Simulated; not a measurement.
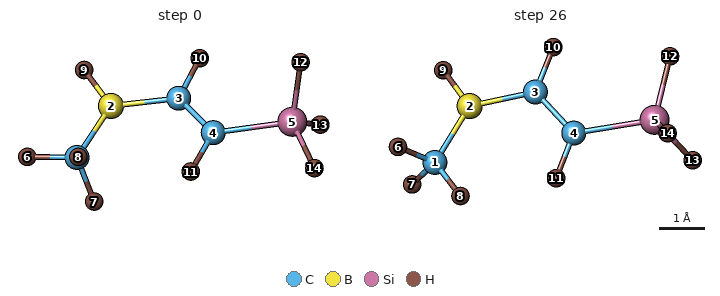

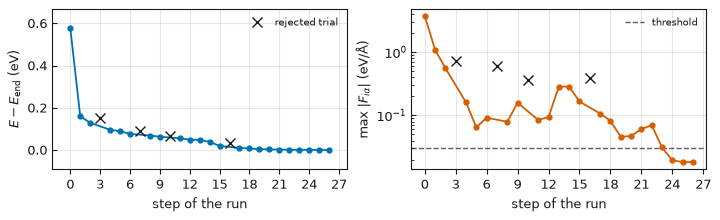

First and last geometry of a relaxation of C$_{3}$H$_{9}$BSi (coarse preliminary run), with the history of the run. The picture is a ball-and-stick view, seen at a tilt.

The start comes from a force field.

These are results of RKS PBE-D4/def2-SVP, not measurements. Settings: force threshold 0.03 eV/Å; at most 200 steps.

Read the history and describe the run.

It converged. The energy falls by 0.577 eV in 22 accepted moves (26 points after the start). The largest force component goes from 3.7 to 0.018 eV/Å. The line search rejected the trial steps at points 3, 7, 10, 16 of the run, counted from 0. The largest moves after the best rigid fit, 1.19 Å, are those of H7 and H8. By element the largest moves are H 1.19 Å, C 0.22 Å, Si 0.07 Å, B 0.05 Å. Among the contacts that change: C3–C4 1.292 → 1.363 Å, Si5–H13 1.441 → 1.507 Å, C4–Si5 1.826 → 1.883 Å, Si5–H14 1.451 → 1.507 Å. Among the angles between lasting bonds that change: C4–Si5–H13 105.7° → 110.4°, B2–C3–C4 127.6° → 123.5°, C1–B2–C3 120.4° → 124.4°. Among other motions, groups turn about C1–B2 by about 65°, C4–Si5 by about 60°. The run took 38 s on 4 threads of Arm Neoverse V1, with other jobs on the host.

```csv
step,"E − E(0), eV","largest force component, eV/Å",note
0,0.0000,3.7320,
1,-0.4166,1.0967,
2,-0.4482,0.5609,
3,-0.4273,0.7247,rejected
4,-0.4808,0.1608,
5,-0.4879,0.0648,
6,-0.5002,0.0921,
7,-0.4874,0.6051,rejected
8,-0.5081,0.0794,
9,-0.5140,0.1587,
10,-0.5102,0.3642,rejected
11,-0.5210,0.0846,
12,-0.5275,0.0948,
13,-0.5294,0.2854,
14,-0.5380,0.2862,
15,-0.5574,0.1661,
16,-0.5424,0.3879,rejected
17,-0.5667,0.1071,
18,-0.5694,0.0825,
19,-0.5726,0.0458,
20,-0.5739,0.0474,
21,-0.5746,0.0606,
22,-0.5754,0.0702,
23,-0.5759,0.0311,
24,-0.5762,0.0195,
25,-0.5765,0.0183,
26,-0.5767,0.0182,
```
